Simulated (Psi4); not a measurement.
# BNH3F (SMILES NBF): B3LYP/6-31G(d) (Cartesian functions)

Aim: the energy change on altering one bond length of BNH3F at B3LYP/6-31G* (Cartesian functions), from 2 runs. 

The results are computed with Psi4 1.11.

2 further runs of the same task are left out: 2 set aside as unsound or not needed.

## Step 1: The molecule

BNH3F: 6 atoms, total charge 0, spin state singlet. SMILES: `NBF`. The coordinates come from a PBE0-D4/def2-TZVP relaxation.

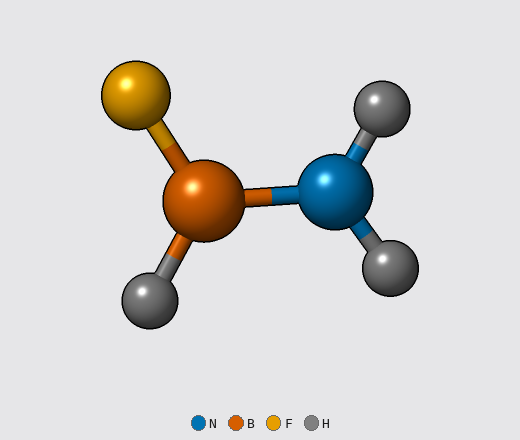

Viewed from a chosen angle; nitrogen blue, boron orange, fluorine amber, hydrogen grey.

## Step 2: Energy and gradient at B3LYP/6-31G(d) (Cartesian functions)

bfh3n.dat reads:

```
memory 1.6 GB

molecule {
  N     -0.80577922     0.19105131    -1.10000958
  B      0.78555915    -0.28667145     0.93314676
  F      0.84414066     1.34246144     2.86463583
  H     -0.92180840    -0.96999642    -2.59534986
  H     -1.93130010     1.72097358    -1.19468486
  H      2.10836744    -2.11876093     1.00495635
  units au
  symmetry c1
}

set globals {
  puream               false
  e_convergence        1e-09
  d_convergence        1e-08
  scf_type             pk
  dft_radial_points    99
  dft_spherical_points 590
}

energy_value, wavefunction = gradient("b3lyp/6-31G*", return_wfn=True)
oeprop(wavefunction, "MULLIKEN_CHARGES", "DIPOLE", "WIBERG_LOWDIN_INDICES", title="B3LYP")
print_variables()
```

Started as:

```bash
$ psi4 -n 1 bfh3n.dat bfh3n.out
```

bfh3n.out:

```text
[...]
  Running in c1 symmetry.
[...]
  Nuclear repulsion =   65.180622408729860
[...]
  Multiplicity = 1
[...]
  Nalpha       = 12
  Nbeta        = 12
[...]
    Number of basis functions: 51
[...]
   @RKS iter   1:  -181.12915270887748   -3.20523e-01   1.42809e-02 ADIIS/DIIS
[...]
   @RKS iter  10:  -181.34624337589653   -3.72324e-12   6.09202e-09 DIIS
[...]
    Orbital Energies [Eh]
    ---------------------
    Doubly Occupied:
       1A    -24.675433     2A    -14.331390     3A     -6.783439
       4A     -1.177009     5A     -0.870357     6A     -0.539700
       7A     -0.521319     8A     -0.474675     9A     -0.423455
      10A     -0.420698    11A     -0.333610    12A     -0.287952
[...]
  @RKS Final Energy:  -181.34624337589653
   => Energetics <=
    Nuclear Repulsion Energy =             65.1806224087298602
    One-Electron Energy =                -378.2302994400198486
    Two-Electron Energy =                 150.0069060570037038
    DFT Exchange-Correlation Energy =     -18.3034724016102324
    Empirical Dispersion Energy =           0.0000000000000000
    VV10 Nonlocal Energy =                  0.0000000000000000
    Total Energy =                       -181.3462433758965346
[...]
  -Total Gradient:
     Atom            X                  Y                   Z
    ------   -----------------  -----------------  -----------------
       1        0.000413125731     0.000926195982     0.001706994940
       2       -0.003486131438     0.002984009146    -0.002258912601
       3       -0.000688938156    -0.002925751900    -0.004404035995
       4        0.000706981079     0.002625019531     0.004114982725
       5        0.002764521162    -0.003591109556     0.000407087697
       6        0.000298322794    -0.000036406169     0.000426254618
[...]
 Multipole Moments:
 ------------------------------------------------------------------------------------
     Multipole            Electronic (a.u.)      Nuclear  (a.u.)        Total (a.u.)
 ------------------------------------------------------------------------------------
 L = 1.  Multiply by 2.5417464519 to convert [e a0] to [Debye]
 Dipole X            :          0.8447630           -1.3159375           -0.4711745
 Dipole Y            :          1.4010169           -1.4470758           -0.0460589
 Dipole Z            :          2.9449455           -3.7581444           -0.8131989
 Magnitude           :                                                    0.9409672
[...]
  Mulliken Charges: (a.u.)
   Center  Symbol    Alpha    Beta     Spin     Total
       1     N     3.85374  3.85374  0.00000 -0.70748
       2     B     2.31274  2.31274  0.00000  0.37452
       3     F     4.62154  4.62154  0.00000 -0.24308
       4     H     0.33508  0.33508  0.00000  0.32983
       5     H     0.33619  0.33619  0.00000  0.32762
       6     H     0.54071  0.54071  0.00000 -0.08142
   Total alpha = 12.00000, Total beta = 12.00000, Total charge = -0.00000
  Wiberg Bond Indices using Orthogonal Lowdin Orbitals:
[...]
```

Wall time 11 s (1 thread of Intel Xeon Platinum 8259CL at 2.50GHz (Skylake/Cascade Lake), shared host); peak memory 0.7 GiB.

## Step 3: The distorted shape at the same level

job.in reads:

```
memory 1600 mb

molecule {
  0 1
  N     -0.435699    -0.157510    -0.888707
  B      0.406401    -0.410310     0.187193
  F      0.446700     0.710400     1.515900
  H     -0.497099    -0.771910    -1.680007
  H     -1.031299     0.652090    -0.938807
  H      1.106401    -1.379810     0.225193
  units angstrom
  symmetry c1
  no_reorient
  no_com
}

set {
  puream false
  e_convergence 1e-09
  d_convergence 1e-08
  scf_type pk
  dft_radial_points 99
  dft_spherical_points 590
}

e, wfn = gradient("b3lyp/6-31G*", return_wfn=True)
oeprop(wfn, "MAYER_INDICES", "LOWDIN_CHARGES", "DIPOLE", title="B3LYP")
print_variables()
```

Started as:

```bash
$ psi4 -n 1 job.in job.out
```

job.out:

```text
[...]
  Running in c1 symmetry.
[...]
  Nuclear repulsion =   58.609131332509868
[...]
  Multiplicity = 1
[...]
  Nalpha       = 12
  Nbeta        = 12
[...]
    Number of basis functions: 51
[...]
   @RKS iter   1:  -181.06959950680539   -5.49057e-01   1.45155e-02 DIIS/ADIIS
[...]
   @RKS iter  11:  -181.28728170901482   -8.52651e-14   1.66368e-09 DIIS
[...]
    Orbital Energies [Eh]
    ---------------------
    Doubly Occupied:
       1A    -24.619167     2A    -14.364552     3A     -6.829886
       4A     -1.059727     5A     -0.898441     6A     -0.548810
       7A     -0.539933     8A     -0.420188     9A     -0.365954
      10A     -0.342614    11A     -0.315915    12A     -0.307016
[...]
  @RKS Final Energy:  -181.28728170901482
   => Energetics <=
    Nuclear Repulsion Energy =             58.6091313325098682
    One-Electron Energy =                -365.4875224096091983
    Two-Electron Energy =                 143.7991078103121936
    DFT Exchange-Correlation Energy =     -18.2079984422276944
    Empirical Dispersion Energy =           0.0000000000000000
    VV10 Nonlocal Energy =                  0.0000000000000000
    Total Energy =                       -181.2872817090148203
[...]
  -Total Gradient:
     Atom            X                  Y                   Z
    ------   -----------------  -----------------  -----------------
       1       -0.007292542224    -0.007686889159    -0.020454705338
       2        0.000136101256    -0.054300952148    -0.060991069073
       3        0.004099941786     0.069575461559     0.085077320318
       4       -0.000693170880     0.004626906563     0.004106494319
       5        0.003162426479    -0.004332683295     0.000214810975
       6        0.000577949382    -0.007871975507    -0.007956737743
[...]
 Multipole Moments:
 ------------------------------------------------------------------------------------
     Multipole            Electronic (a.u.)      Nuclear  (a.u.)        Total (a.u.)
 ------------------------------------------------------------------------------------
 L = 1.  Multiply by 2.5417464519 to convert [e a0] to [Debye]
 Dipole X            :         -5.4388886            4.8762776           -0.5626110
 Dipole Y            :         -3.7422865            3.2878400           -0.4544465
 Dipole Z            :        -12.6927011           11.2712620           -1.4214391
 Magnitude           :                                                    1.5948485
[...]
```

It took 12 s on 1 thread of Intel Xeon Platinum 8259CL at 2.50GHz (Skylake/Cascade Lake), shared host; peak memory 0.68 GiB.

## Step 4: Results

Level: B3LYP/6-31G* (Cartesian functions).

| quantity | value |
| --- | --- |
| first shape: total energy | -181.34624 Eh |
| first shape: dipole moment | 2.39 D |
| first shape: HOMO energy | -7.84 eV |
| first shape: LUMO energy | 1.47 eV |
| first shape: HOMO–LUMO gap | 9.30 eV |
| first shape: largest force on an atom | 0.274 eV/Å |
| distorted shape: total energy | -181.28728 Eh |
| distorted shape: dipole moment | 4.05 D |
| distorted shape: HOMO energy | -8.35 eV |
| distorted shape: LUMO energy | 0.27 eV |
| distorted shape: HOMO–LUMO gap | 8.63 eV |
| distorted shape: largest force on an atom | 5.655 eV/Å |
| energy change with the B2–F3 bond stretched from 1.337 to 1.739 Å | 1.604 eV |

With the B2–F3 bond stretched from 1.337 to 1.739 Å the energy rises by 1.60 eV (155 kJ/mol). The first shape isn't relaxed at this level, so the change isn't measured from a minimum. The largest force (first shape) is 0.27 eV/Å: the shape isn't a stationary point for this species at this level.
